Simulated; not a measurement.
**C2H2···CO2 (SMILES C#C.O=C=O): density, localisation and related maps**

Input file:

```
crystal:
  periodic: [false, false, false]
  atoms:
    - {symbol: C, position_ang: [0.620418, -0.571781, -1.267483]}
    - {symbol: C, position_ang: [-0.252925, 0.218240, -1.484574]}
    - {symbol: H, position_ang: [1.396603, -1.273876, -1.070375]}
    - {symbol: H, position_ang: [-1.030020, 0.921214, -1.674833]}
    - {symbol: O, position_ang: [-1.088525, 0.998749, 1.624621]}
    - {symbol: C, position_ang: [-0.243878, 0.234625, 1.826335]}
    - {symbol: O, position_ang: [0.598326, -0.527170, 2.046210]}
basis:
  gaussian: {orbitals: "def2-TZVPPD.json"}
hamiltonian: {xc: pbe0, dispersion: d4}
output: {orbitals: {seedname: orbitals}}
```

Command:

```sh
dft run in.yaml --threads 4 --pin off --events-out ev --progress --plain --max-ram 9574MiB
```

Geometry: PBE0-D4/def2-TZVP.

Method: RKS PBE0-D4/def2-TZVPPD.

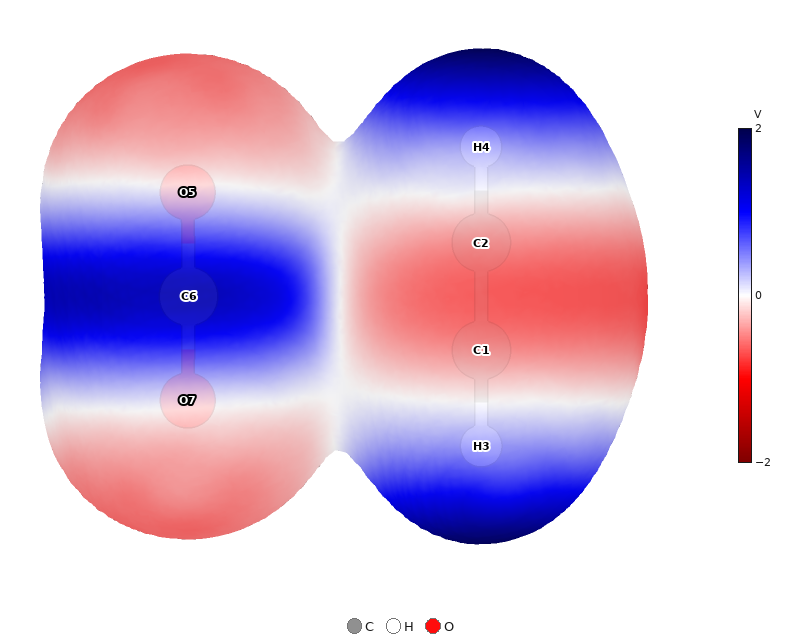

Figure 1. The electrostatic potential painted on the density surface at 0.002 e/bohr³, seen across its widest extent; the colour scale runs from red (negative) to blue (positive).

Which sites attract a positive test charge, and which a negative one?

Answer. A positive charge is drawn to the negative regions and a negative charge to the positive ones. The most negative region (about −0.7 V) lies over C1 and C2, the most positive (about +1.9 V) over H3 and H4.

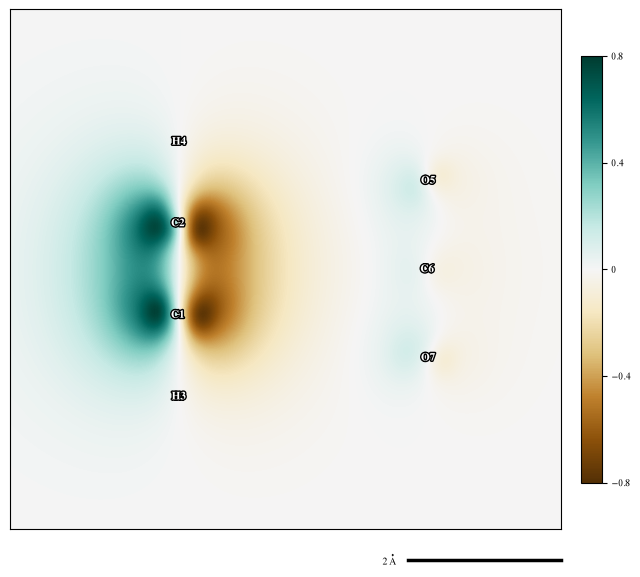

Figure 2. The HOMO−1 on the molecular plane (values in Å⁻³ᐟ²; the overall sign is arbitrary).

Describe this orbital and give its energy.

Answer. By Hirshfeld shares it lies mainly on C1 (about 45 %) and C2 (about 45 %); it is symmetric in the molecular plane (an in-plane orbital: σ, lone-pair or in-plane π type). Its energy is −8.61 eV.

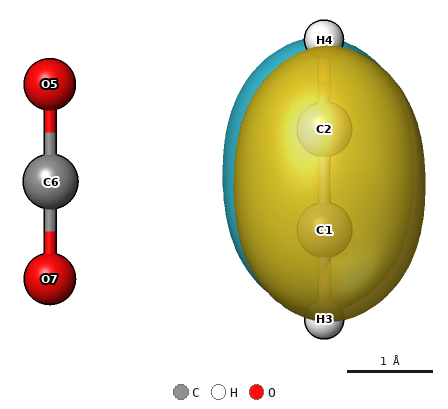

Figure 3. The HOMO at ±0.1 Å⁻³ᐟ² (yellow and cyan are the two phases), seen at a tilt.

What is the character of this orbital?

Answer. It lies mainly on C1 (about 45 %) and C2 (about 45 %); it changes sign across the molecular plane (π type); π-bonding across C1–C2. Its energy is −8.60 eV.

Timing: the PBE0-D4/def2-TZVPPD run behind this (7 atoms in its input) took 1.2 s on 4 threads of Intel Xeon 6975P-C. The host was shared with other jobs. The program was a development build.
